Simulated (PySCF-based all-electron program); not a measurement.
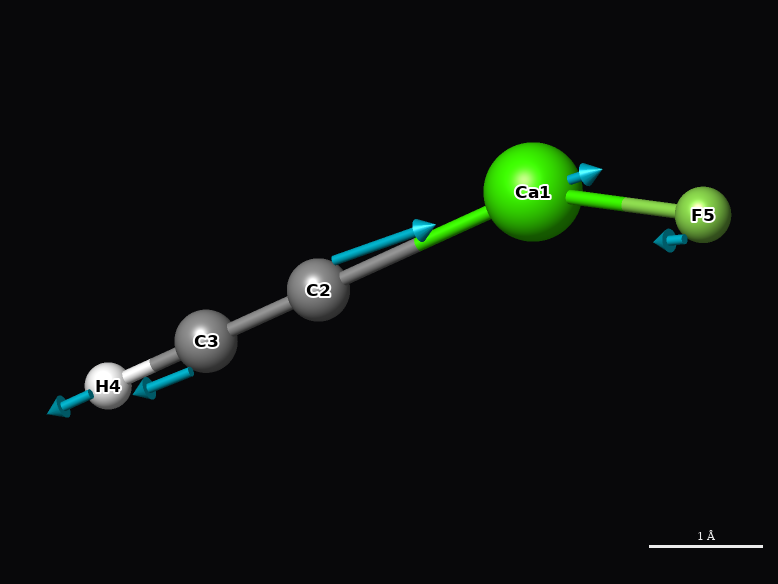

Arrows show the forces on the atoms, 2 Å of arrow for 1 eV/Å; forces under a tenth of the largest aren't drawn. Level of theory: PBE, all-electron, scalar-relativistic (Koelling-Harmon), large uncontracted Gaussian sets (PySCF-based all-electron program).

### On which atom is the force largest, and how large is it?

On C2: 0.55 eV/Å.

### Along which bond is the force strongest?

C2–C3, now 1.225 Å: the forces push its atoms apart, so a first step downhill lengthens it.

List the force components in the frame of the picture (x right, y up, z towards the viewer), in eV/Å.

```csv
atom,Fx,Fy,Fz
Ca1,0.15,0.05,0.09
C2,0.45,0.16,0.27
C3,−0.26,−0.10,−0.15
H4,−0.20,−0.09,−0.11
F5,−0.14,−0.01,−0.10
```
